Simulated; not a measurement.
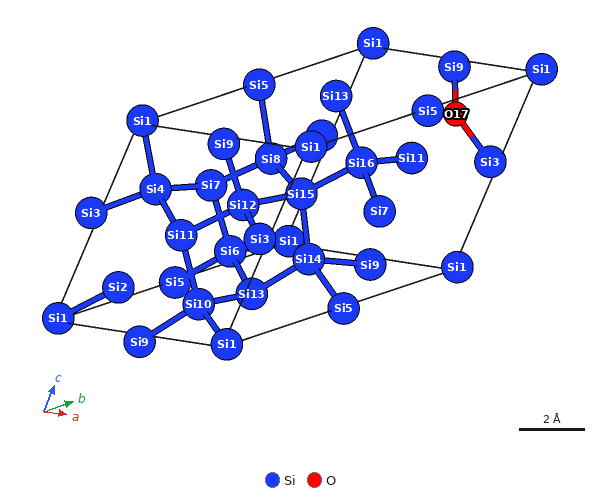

**Figure 1.** The input geometry (ball-and-stick view of the cell of the calculation, seen at an oblique angle; atoms are numbered from 1 in the order of the input). An atom can appear more than once, as a periodic image.

Run report: Si16O, molecular dynamics (part 1 of 2)

The run: molecular dynamics of Si16O (defect cell, 17 atoms in the cell). Method and program: DFT LDA, scalar-relativistic, plane waves, PAW, PAW set soft_1, spin-polarised.

It belongs to a series of runs on one base structure; here: dynamics from the start. Figures and captions count atoms from 1; the log counts them from 0 in places.

Input file
```yaml
accuracy: low
crystal:
  lattice:
    - [0.0, 5.43, 5.43]
    - [5.43, 0.0, 5.43]
    - [5.43, 5.43, 0.0]
  atoms:
    - { symbol: Si, position: [0.00920891, 0.00834098, 0.01173188] }
    - { symbol: Si, position: [0.13343829, 0.13290708, 0.13577948] }
    - { symbol: Si, position: [-0.02265725, -0.02297191, 0.55264107] }
    - { symbol: Si, position: [0.12081817, 0.1205387, 0.63573944] }
    - { symbol: Si, position: [-0.02315492, 0.55100101, -0.02316247] }
    - { symbol: Si, position: [0.12103223, 0.63245101, 0.12141245] }
    - { symbol: Si, position: [0.01050456, 0.49359313, 0.49450023] }
    - { symbol: Si, position: [0.15648969, 0.60627244, 0.60570871] }
    - { symbol: Si, position: [0.55143224, -0.02256892, -0.02318142] }
    - { symbol: Si, position: [0.633281, 0.12099978, 0.12154601] }
    - { symbol: Si, position: [0.49381646, 0.01062475, 0.49460261] }
    - { symbol: Si, position: [0.6067603, 0.15658269, 0.60555377] }
    - { symbol: Si, position: [0.49409729, 0.49408219, 0.00983543] }
    - { symbol: Si, position: [0.60557612, 0.60630977, 0.15591539] }
    - { symbol: Si, position: [0.51222493, 0.51250845, 0.51157588] }
    - { symbol: Si, position: [0.63667302, 0.63678538, 0.63608058] }
    - { symbol: O, position: [0.83153416, 0.83135896, 0.83144535] }
magnetization:
  spin_polarized: true
basis:
  ecutwfc: 420.0
kpoints:
  mp_grid: { grid: [2, 2, 2] }
hamiltonian:
  xc: lda
  pseudopotentials: { kind: paw, paw: { folder: soft_1 } }
scf:
  occupations: { method: fermi_dirac, width: 0.02 }
  lower_state_search: "off"
md:
  timestep: 1
  n_steps: 190
  ensemble: nvt_langevin
  temperature: 600.0
  initial_velocities: maxwell_boltzmann
  seed: 752764
  friction: 0.05
```

Machine: 1 thread of Arm Neoverse V2, 24 GiB of memory available, shared host.

Launch command:
```bash
dft run input.yaml --threads 1 --pin off --max-ram 3072MiB --backend cpu --events-out ev --progress --plain --runs-dir out
```

Output
```
Warning: md: disabling space-group detection — thermal motion breaks the input geometry's symmetry, so no spatial operation reduces the k-mesh or symmetrises the density; time reversal is kept, so that k and −k are solved as one point where they differ and the mesh holds both, and exact exchange and, on two spinor components, a DFT+U term hold to it where the run has them: on two components no moment then forms, and a state that bears one, which a typed moment (crystal.atoms[].spin; refused beside efield: under a hybrid functional) reaches, can lie lower, under hf by electronvolts; crystal.symmetry.detect: false (a key that needs symmetry detection or time reversal refuses this as the deck is read) with time_reversal: false beside it drops time reversal too
Warning: [file] the record states the generating functional pbe (its physics header spells it `PBE`), which answers neither for hamiltonian.xc's functional nor for the lda family's — results may be inconsistent (PPs are generated against a specific XC)
Warning: [file] the record states the generating functional pbe (its physics header spells it `PBE`), which answers neither for hamiltonian.xc's functional nor for the lda family's — results may be inconsistent (PPs are generated against a specific XC)
Engine: dft, aarch64-unknown-linux-gnu
Pseudopotentials: kind: paw
Pseudopotential: Si, paw, valence charge 4, recommended cutoff 420 eV (normal), [file]
Pseudopotential: O, paw, valence charge 6, recommended cutoff 420 eV (normal), [file]
Functional definition: SPW92
  exchange = slater_x
  correlation = pw_c
Crystal: 17 atoms, lattice volume = 320.206 Å³
Basis set: ecut = 420 eV, 6231 PW (Γ)
Bands: 52, of which v1, the nominal top of the filled ones, is band 35 counted from 1 (34 counted from 0)
Symmetry: 1 space group operations
k-points: 8
Non-local potential: Si, projectors of the file, l = 0: 2, l = 1: 2, l = 2: 1
Non-local potential: O, projectors of the file, l = 0: 2, l = 1: 2, l = 2: 1
PAW form: soft (Blöchl's): semilocal exchange-correlation on the pseudo side does not see the compensation charge
PAW frozen core: Si, regenerated for the run's functional, and the local potential with it (the file was generated under x = pbe(κ = 0.804, μ = 0.2195149727645171), c = pbe(β = 0.06672455060314922))
PAW frozen core: O, regenerated for the run's functional, and the local potential with it (the file was generated under x = pbe(κ = 0.804, μ = 0.2195149727645171), c = pbe(β = 0.06672455060314922))
PAW one-centre angular grid: Si, 110 points (default); XC on 64 Gauss nodes
PAW one-centre angular grid: O, 110 points (default); XC on 64 Gauss nodes
Initial density: superposition of atomic densities (chi_scale 0.1, normalization cell, long waves kept (reshape's long-wave potential 0.48 eV rms))
Initial wavefunctions: pseudopotential atomic-orbital guess
Functional: x = slater, c = lda
SCF iter   1: F=—  HF=-10297.488957 eV  |F-HF|=—  |Δ(HF+E_count)|=         —  Δρ=4.42e-2 (↑4.42e-2 ↓4.42e-2)  dr2=4.26e1  dr2_m=0.00e0  M=0.000 μB ∫|m|=0.000 μB  β_m=0.30  ethr=3.10e-3  ⟨swp⟩=10.1  Hψ=2494  notcnv=0  defer=8
preconditioner: auto → Resta (q_TF=auto, 2.118 Å⁻¹)  ε∞=5.5  [insulator: Δε(μ)=0.262 eV  Ē_g=8.169 eV  σ=0.020 eV  W_gap=1.00  n_scr=58 (ndim 8)  ℏωp=17.4 eV  f_vac=0.000  D(μ)=0.06/eV (n_scr^D=0)  ε∞_Penn≈5.5]
spin=Collinear: Resta preconditioning applied to the charge; magnetization (m = ρ↑ − ρ↓) channel mixes plain (no charge-response kernel on spin).
SCF iter   2: F=—  HF=-10291.940611 eV  |F-HF|=—  |Δ(HF+E_count)|=    5.55e0  Δρ=2.03e-2 (↑2.03e-2 ↓2.03e-2)  dr2=5.56e0  dr2_m=0.00e0  M=0.000 μB ∫|m|=0.000 μB  β_m=0.32  ethr=3.10e-3  ⟨swp⟩=4.8  Hψ=1324  notcnv=0  defer=70
SCF iter   3: F=—  HF=-10291.040537 eV  |F-HF|=—  |Δ(HF+E_count)|=   9.00e-1  Δρ=1.30e-2 (↑1.30e-2 ↓1.30e-2)  dr2=2.59e0  dr2_m=0.00e0  M=0.000 μB ∫|m|=0.000 μB  β_m=0.59  ethr=3.10e-3  ⟨swp⟩=2.9  Hψ=795  notcnv=0  defer=70
SCF iter   4: F=—  HF=-10281.224947 eV  |F-HF|=—  |Δ(HF+E_count)|=    9.82e0  Δρ=1.96e-2 (↑1.64e-2 ↓1.96e-2)  dr2=9.98e-1  dr2_m=8.65e-1  M=9.049 μB ∫|m|=9.049 μB  ethr=3.10e-3  ⟨swp⟩=3.4  Hψ=704  notcnv=0  defer=70
Mixer restart at iter 4: flushing history
SCF iter   5: F=—  HF=-10289.134766 eV  |F-HF|=—  |Δ(HF+E_count)|=         —  Δρ=1.55e-2 (↑1.53e-2 ↓1.55e-2)  dr2=6.56e-2  dr2_m=6.84e-1  M=0.748 μB ∫|m|=0.800 μB  β_m=0.59  ethr=1.43e-3  ⟨swp⟩=3.8  Hψ=1273  notcnv=0  defer=125
SCF iter   6: F=—  HF=-10290.015488 eV  |F-HF|=—  |Δ(HF+E_count)|=   8.81e-1  Δρ=7.53e-3 (↑6.62e-3 ↓7.53e-3)  dr2=2.02e-2  dr2_m=1.43e-1  M=0.499 μB ∫|m|=0.539 μB  β_m=0.79  ethr=9.38e-5  ⟨swp⟩=3.1  Hψ=1697  notcnv=0  defer=116
SCF iter   7: F=—  HF=-10290.266422 eV  |F-HF|=—  |Δ(HF+E_count)|=   2.51e-1  Δρ=3.05e-3 (↑3.05e-3 ↓2.53e-3)  dr2=8.17e-2  dr2_m=4.77e-3  M=0.037 μB ∫|m|=0.094 μB  β_m=0.63  ethr=2.89e-5  ⟨swp⟩=3.7  Hψ=1717  notcnv=0  defer=120
Mixer restart at iter 7: flushing history
SCF iter   8: F=—  HF=-10290.259187 eV  |F-HF|=—  |Δ(HF+E_count)|=         —  Δρ=4.71e-4 (↑4.71e-4 ↓4.71e-4)  dr2=7.70e-3  dr2_m=0.00e0  M=0.000 μB ∫|m|=0.000 μB  β_m=0.63  ethr=2.89e-5  ⟨swp⟩=6.0  Hψ=1331  notcnv=0  defer=66
SCF iter   9: F=—  HF=-10290.257668 eV  |F-HF|=—  |Δ(HF+E_count)|=   1.52e-3  Δρ=2.83e-4 (↑2.83e-4 ↓2.83e-4)  dr2=1.09e-3  dr2_m=0.00e0  M=0.000 μB ∫|m|=0.000 μB  β_m=0.67  ethr=1.10e-5  ⟨swp⟩=2.1  Hψ=680  notcnv=0  defer=70
SCF iter  10: F=—  HF=-10290.257561 eV  |F-HF|=—  |Δ(HF+E_count)|=   1.08e-4  Δρ=2.04e-4 (↑2.04e-4 ↓2.04e-4)  dr2=5.87e-4  dr2_m=0.00e0  M=0.000 μB ∫|m|=0.000 μB  β_m=0.61  ethr=1.56e-6  ⟨swp⟩=2.0  Hψ=650  notcnv=0  defer=70
SCF iter  11: F=—  HF=-10290.257465 eV  |F-HF|=—  |Δ(HF+E_count)|=   9.52e-5  Δρ=4.84e-5 (↑4.84e-5 ↓4.84e-5)  dr2=3.80e-5  dr2_m=0.00e0  M=0.000 μB ∫|m|=0.000 μB  β_m=0.71  ethr=8.39e-7  ⟨swp⟩=2.0  Hψ=617  notcnv=0  defer=70
SCF iter  12: F=—  HF=-10290.257428 eV  |F-HF|=—  |Δ(HF+E_count)|=   3.74e-5  Δρ=9.85e-6 (↑9.85e-6 ↓9.85e-6)  dr2=1.69e-6  dr2_m=0.00e0  M=0.000 μB ∫|m|=0.000 μB  β_m=0.84  ethr=5.43e-8  ⟨swp⟩=3.0  Hψ=641  notcnv=0  defer=70
SCF iter  13: F=-10290.257428 eV  HF=-10290.257428 eV  |F-HF|=1.53e-9  |Δ(HF+E_count)|=   3.21e-7  Δρ=1.63e-6 (↑1.63e-6 ↓1.63e-6)  dr2=4.21e-8  dr2_m=0.00e0  M=0.000 μB ∫|m|=0.000 μB  ethr=1.43e-10  ⟨swp⟩=3.1  Hψ=1476  notcnv=0
SCF 1 converged in 13 iterations: F = -10290.257428 eV  dr2 = 4.21e-8
  greatest PAW one-centre occupation: 0.870 electrons in one spin orbital (limit 2), on the O atom at site 16 (counted from 0), in its partial waves of l = 0
md step     0: t =     0.00 fs  T =   564.7 K  F+E_penalty+E_count = -10290.25742838 eV  E_kin = 1.240896 eV  (13 SCF iters)
Initial density: handed on by an earlier stage of this run
Initial wavefunctions: those handed on with the density
iter 1 solved again at ethr=2.98e-6 eV; its pass at ethr=3.10e-3 eV (dr2=2.09e-3 eV) is discarded
SCF iter   1: F=—  HF=-10290.253792 eV  |F-HF|=—  |Δ(HF+E_count)|=         —  Δρ=3.96e-4 (↑3.96e-4 ↓3.96e-4)  dr2=2.47e-3  dr2_m=0.00e0  M=0.000 μB ∫|m|=0.000 μB  β_m=0.30  ethr=2.98e-6  ⟨swp⟩=6.9  Hψ=2047  notcnv=0
preconditioner: auto → Resta (q_TF=auto, 2.118 Å⁻¹)  ε∞=5.6  [insulator: Δε(μ)=0.115 eV  Ē_g=7.944 eV  σ=0.020 eV  W_gap=0.89  n_scr=58 (ndim 8)  ℏωp=17.1 eV  f_vac=0.000  D(μ)=1.75/eV (n_scr^D=0)  ε∞_Penn≈5.6]
spin=Collinear: Resta preconditioning applied to the charge; magnetization (m = ρ↑ − ρ↓) channel mixes plain (no charge-response kernel on spin).
SCF iter   2: F=—  HF=-10290.253399 eV  |F-HF|=—  |Δ(HF+E_count)|=   3.92e-4  Δρ=2.72e-4 (↑2.72e-4 ↓2.72e-4)  dr2=1.00e-3  dr2_m=0.00e0  M=0.000 μB ∫|m|=0.000 μB  β_m=0.57  ethr=2.98e-6  ⟨swp⟩=1.0  Hψ=416  notcnv=0
SCF iter   3: F=—  HF=-10290.253152 eV  |F-HF|=—  |Δ(HF+E_count)|=   2.47e-4  Δρ=9.16e-5 (↑9.16e-5 ↓9.16e-5)  dr2=8.42e-5  dr2_m=0.00e0  M=0.000 μB ∫|m|=0.000 μB  β_m=0.52  ethr=1.43e-6  ⟨swp⟩=2.5  Hψ=647  notcnv=0
SCF iter   4: F=—  HF=-10290.253107 eV  |F-HF|=—  |Δ(HF+E_count)|=   4.46e-5  Δρ=2.69e-5 (↑2.69e-5 ↓2.69e-5)  dr2=8.56e-6  dr2_m=0.00e0  M=0.000 μB ∫|m|=0.000 μB  β_m=0.61  ethr=1.20e-7  ⟨swp⟩=2.0  Hψ=693  notcnv=0
SCF iter   5: F=—  HF=-10290.253106 eV  |F-HF|=—  |Δ(HF+E_count)|=   1.30e-6  Δρ=6.14e-6 (↑6.14e-6 ↓6.14e-6)  dr2=5.19e-7  dr2_m=0.00e0  M=0.000 μB ∫|m|=0.000 μB  β_m=0.69  ethr=1.22e-8  ⟨swp⟩=2.2  Hψ=699  notcnv=0
SCF iter   6: F=-10290.253106 eV  HF=-10290.253106 eV  |F-HF|=3.70e-9  |Δ(HF+E_count)|=   4.37e-8  Δρ=1.31e-6 (↑1.31e-6 ↓1.31e-6)  dr2=3.13e-8  dr2_m=0.00e0  M=0.000 μB ∫|m|=0.000 μB  ethr=1.43e-10  ⟨swp⟩=4.0  Hψ=1210  notcnv=0
SCF 2 converged in 6 iterations: F = -10290.253106 eV  dr2 = 3.13e-8
  greatest PAW one-centre occupation: 0.871 electrons in one spin orbital (limit 2), on the O atom at site 16 (counted from 0), in its partial waves of l = 0
md step     1: t =     1.00 fs  T =   589.2 K  F+E_penalty+E_count = -10290.25310590 eV  E_kin = 1.294718 eV  (6 SCF iters)
[... from here on the SCF iterations and repeated set-up lines of each step are left out, up to the last step ...]
md step     2: t =     2.00 fs  T =   532.3 K  F+E_penalty+E_count = -10290.24031917 eV  E_kin = 1.169791 eV  (6 SCF iters)
md step     3: t =     3.00 fs  T =   512.4 K  F+E_penalty+E_count = -10290.22121491 eV  E_kin = 1.125852 eV  (6 SCF iters)
md step     4: t =     4.00 fs  T =   546.1 K  F+E_penalty+E_count = -10290.19615894 eV  E_kin = 1.199966 eV  (6 SCF iters)
md step     5: t =     5.00 fs  T =   580.1 K  F+E_penalty+E_count = -10290.16535301 eV  E_kin = 1.274677 eV  (6 SCF iters)
md step     6: t =     6.00 fs  T =   569.0 K  F+E_penalty+E_count = -10290.12816780 eV  E_kin = 1.250270 eV  (7 SCF iters)
md step     7: t =     7.00 fs  T =   591.4 K  F+E_penalty+E_count = -10290.08568387 eV  E_kin = 1.299471 eV  (7 SCF iters)
md step     8: t =     8.00 fs  T =   568.7 K  F+E_penalty+E_count = -10290.03989862 eV  E_kin = 1.249628 eV  (7 SCF iters)
md step     9: t =     9.00 fs  T =   560.6 K  F+E_penalty+E_count = -10289.99282044 eV  E_kin = 1.231980 eV  (7 SCF iters)
md step    10: t =    10.00 fs  T =   536.8 K  F+E_penalty+E_count = -10289.94596505 eV  E_kin = 1.179511 eV  (7 SCF iters)
md step    11: t =    11.00 fs  T =   543.0 K  F+E_penalty+E_count = -10289.89947818 eV  E_kin = 1.193192 eV  (7 SCF iters)
md step    12: t =    12.00 fs  T =   537.9 K  F+E_penalty+E_count = -10289.85329260 eV  E_kin = 1.182071 eV  (7 SCF iters)
md step    13: t =    13.00 fs  T =   581.6 K  F+E_penalty+E_count = -10289.80908581 eV  E_kin = 1.278082 eV  (7 SCF iters)
md step    14: t =    14.00 fs  T =   609.2 K  F+E_penalty+E_count = -10289.77085343 eV  E_kin = 1.338673 eV  (6 SCF iters)
md step    15: t =    15.00 fs  T =   541.9 K  F+E_penalty+E_count = -10289.73541405 eV  E_kin = 1.190809 eV  (6 SCF iters)
md step    16: t =    16.00 fs  T =   544.8 K  F+E_penalty+E_count = -10289.70456641 eV  E_kin = 1.197247 eV  (6 SCF iters)
md step    17: t =    17.00 fs  T =   598.2 K  F+E_penalty+E_count = -10289.67877842 eV  E_kin = 1.314469 eV  (6 SCF iters)
md step    18: t =    18.00 fs  T =   703.4 K  F+E_penalty+E_count = -10289.65357048 eV  E_kin = 1.545739 eV  (6 SCF iters)
md step    19: t =    19.00 fs  T =   625.3 K  F+E_penalty+E_count = -10289.63443011 eV  E_kin = 1.374125 eV  (6 SCF iters)
md step    20: t =    20.00 fs  T =   629.3 K  F+E_penalty+E_count = -10289.61889061 eV  E_kin = 1.382807 eV  (6 SCF iters)
md step    21: t =    21.00 fs  T =   643.0 K  F+E_penalty+E_count = -10289.60461641 eV  E_kin = 1.412893 eV  (6 SCF iters)
md step    22: t =    22.00 fs  T =   607.8 K  F+E_penalty+E_count = -10289.58871932 eV  E_kin = 1.335498 eV  (6 SCF iters)
md step    23: t =    23.00 fs  T =   538.5 K  F+E_penalty+E_count = -10289.57191840 eV  E_kin = 1.183230 eV  (6 SCF iters)
md step    24: t =    24.00 fs  T =   504.7 K  F+E_penalty+E_count = -10289.55484599 eV  E_kin = 1.109040 eV  (6 SCF iters)
md step    25: t =    25.00 fs  T =   486.3 K  F+E_penalty+E_count = -10289.53611041 eV  E_kin = 1.068568 eV  (6 SCF iters)
md step    26: t =    26.00 fs  T =   438.9 K  F+E_penalty+E_count = -10289.52419701 eV  E_kin = 0.964374 eV  (6 SCF iters)
md step    27: t =    27.00 fs  T =   380.0 K  F+E_penalty+E_count = -10289.51662394 eV  E_kin = 0.835058 eV  (6 SCF iters)
md step    28: t =    28.00 fs  T =   395.8 K  F+E_penalty+E_count = -10289.50694732 eV  E_kin = 0.869812 eV  (6 SCF iters)
md step    29: t =    29.00 fs  T =   489.4 K  F+E_penalty+E_count = -10289.49813888 eV  E_kin = 1.075416 eV  (6 SCF iters)
md step    30: t =    30.00 fs  T =   520.6 K  F+E_penalty+E_count = -10289.49395825 eV  E_kin = 1.143905 eV  (6 SCF iters)
md step    31: t =    31.00 fs  T =   496.5 K  F+E_penalty+E_count = -10289.49601980 eV  E_kin = 1.091009 eV  (6 SCF iters)
md step    32: t =    32.00 fs  T =   506.4 K  F+E_penalty+E_count = -10289.50189837 eV  E_kin = 1.112830 eV  (6 SCF iters)
md step    33: t =    33.00 fs  T =   497.9 K  F+E_penalty+E_count = -10289.50477844 eV  E_kin = 1.094113 eV  (6 SCF iters)
md step    34: t =    34.00 fs  T =   450.2 K  F+E_penalty+E_count = -10289.50525319 eV  E_kin = 0.989346 eV  (6 SCF iters)
md step    35: t =    35.00 fs  T =   418.6 K  F+E_penalty+E_count = -10289.50546489 eV  E_kin = 0.919915 eV  (6 SCF iters)
md step    36: t =    36.00 fs  T =   433.3 K  F+E_penalty+E_count = -10289.50332028 eV  E_kin = 0.952093 eV  (6 SCF iters)
md step    37: t =    37.00 fs  T =   459.0 K  F+E_penalty+E_count = -10289.49818721 eV  E_kin = 1.008609 eV  (6 SCF iters)
md step    38: t =    38.00 fs  T =   483.3 K  F+E_penalty+E_count = -10289.48656678 eV  E_kin = 1.062006 eV  (6 SCF iters)
md step    39: t =    39.00 fs  T =   523.8 K  F+E_penalty+E_count = -10289.46907531 eV  E_kin = 1.151063 eV  (6 SCF iters)
md step    40: t =    40.00 fs  T =   554.7 K  F+E_penalty+E_count = -10289.45637680 eV  E_kin = 1.218825 eV  (6 SCF iters)
md step    41: t =    41.00 fs  T =   574.4 K  F+E_penalty+E_count = -10289.44600485 eV  E_kin = 1.262207 eV  (6 SCF iters)
md step    42: t =    42.00 fs  T =   638.5 K  F+E_penalty+E_count = -10289.43003195 eV  E_kin = 1.403098 eV  (6 SCF iters)
md step    43: t =    43.00 fs  T =   618.2 K  F+E_penalty+E_count = -10289.41449121 eV  E_kin = 1.358413 eV  (7 SCF iters)
md step    44: t =    44.00 fs  T =   604.8 K  F+E_penalty+E_count = -10289.40606332 eV  E_kin = 1.329086 eV  (7 SCF iters)
md step    45: t =    45.00 fs  T =   654.5 K  F+E_penalty+E_count = -10289.39887760 eV  E_kin = 1.438111 eV  (7 SCF iters)
md step    46: t =    46.00 fs  T =   580.4 K  F+E_penalty+E_count = -10289.38767387 eV  E_kin = 1.275400 eV  (7 SCF iters)
md step    47: t =    47.00 fs  T =   583.1 K  F+E_penalty+E_count = -10289.37477624 eV  E_kin = 1.281404 eV  (7 SCF iters)
md step    48: t =    48.00 fs  T =   591.8 K  F+E_penalty+E_count = -10289.36070667 eV  E_kin = 1.300341 eV  (7 SCF iters)
md step    49: t =    49.00 fs  T =   614.8 K  F+E_penalty+E_count = -10289.34375523 eV  E_kin = 1.350884 eV  (7 SCF iters)
md step    50: t =    50.00 fs  T =   611.9 K  F+E_penalty+E_count = -10289.32335505 eV  E_kin = 1.344571 eV  (7 SCF iters)
md step    51: t =    51.00 fs  T =   580.8 K  F+E_penalty+E_count = -10289.30017624 eV  E_kin = 1.276250 eV  (7 SCF iters)
md step    52: t =    52.00 fs  T =   535.1 K  F+E_penalty+E_count = -10289.27786064 eV  E_kin = 1.175749 eV  (7 SCF iters)
md step    53: t =    53.00 fs  T =   499.9 K  F+E_penalty+E_count = -10289.25317945 eV  E_kin = 1.098393 eV  (7 SCF iters)
md step    54: t =    54.00 fs  T =   552.6 K  F+E_penalty+E_count = -10289.22366270 eV  E_kin = 1.214202 eV  (7 SCF iters)
md step    55: t =    55.00 fs  T =   498.2 K  F+E_penalty+E_count = -10289.19697936 eV  E_kin = 1.094713 eV  (7 SCF iters)
md step    56: t =    56.00 fs  T =   510.0 K  F+E_penalty+E_count = -10289.17452046 eV  E_kin = 1.120765 eV  (7 SCF iters)
md step    57: t =    57.00 fs  T =   473.7 K  F+E_penalty+E_count = -10289.14992401 eV  E_kin = 1.040911 eV  (7 SCF iters)
md step    58: t =    58.00 fs  T =   518.8 K  F+E_penalty+E_count = -10289.12563512 eV  E_kin = 1.140055 eV  (6 SCF iters)
```

The LDA dynamics run behind this (17 atoms in its input) took 15 min of wall time on one thread of Arm Neoverse V2. The machine was shared, and the program was a development build.
